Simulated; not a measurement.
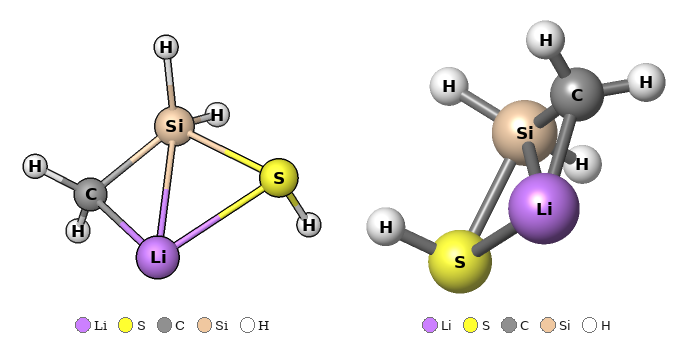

Both panels show the same species.

Describe the molecule.

The molecule is CH₅LiSSi. This geometry has C1 symmetry. Coordination, clear cases only: 1 S trigonal pyramidal.

More results for the same structure follow; atom numbers are the same in all pictures, views and colours differ. The computed structure is the end point of a PBE0-D4/def2-TZVP optimisation. No frequency run is at hand to confirm it as a minimum.

### Dipole moment

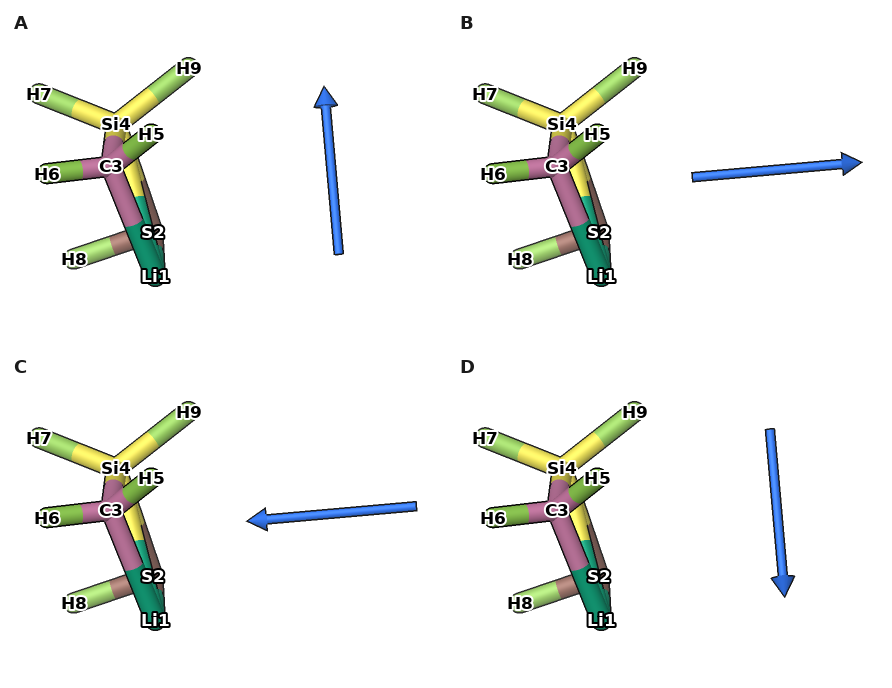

The same molecule four times, each with an arrow. No frequency run is at hand to confirm it as a minimum. Properties computed with RKS PBE0-D4/def2-TZVP.

> Which arrow points along the dipole moment, from the negative to the positive end?

D. The dipole moment is 3.53 D; it points from the side of H7, H9 to the side of Li1 (the outermost atoms at the two ends).

### Electronic properties

No frequency run is at hand to confirm it as a minimum. Properties computed with RKS PBE0-D4/def2-TZVPP.

Predict the main results.

- HOMO energy (Kohn–Sham orbital): −5.61 eV
- LUMO energy (Kohn–Sham orbital): −0.70 eV
- HOMO–LUMO gap: 4.91 eV
- dispersion correction: −16.6 kJ/mol

### Charges

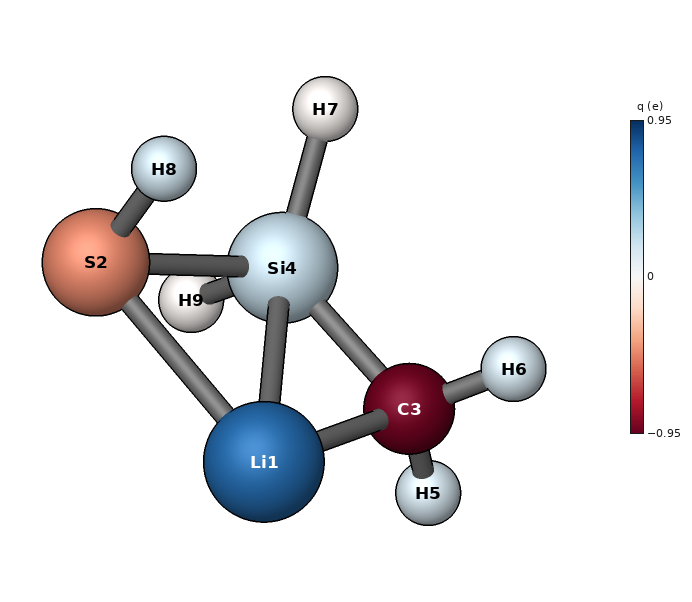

Atoms are coloured by their Mulliken charges. No frequency run is at hand to confirm it as a minimum. Method: RKS PBE0-D4/def2-TZVP.

> Which atom carries the highest charge (most positive or least negative)?

Li1 (0.73 e).

> And the lowest?

C3 (−0.91 e).

Give the Mulliken charges atom by atom.

```
atom  value (e)
 Li1       0.73
  S2      −0.46
  C3      −0.91
 Si4       0.21
  H5       0.15
  H6       0.15
  H7      −0.03
  H8       0.18
  H9      −0.02
```

Mulliken values depend strongly on the basis set and can even reverse the polarity of a bond.

Wall time of the runs with 9 atoms in the input: PBE0-D4/def2-TZVPP, 1.9 s; PBE0-D4/def2-TZVP, 24 s. They ran on 2 threads of Intel Xeon 6975P-C. Launch command: `dft run in.yaml --threads 2 --pin off --events-out ev --progress --plain --max-ram 4352MiB`. Each time covers all that its run computed. The hosts were shared with other jobs. The program was a development build.
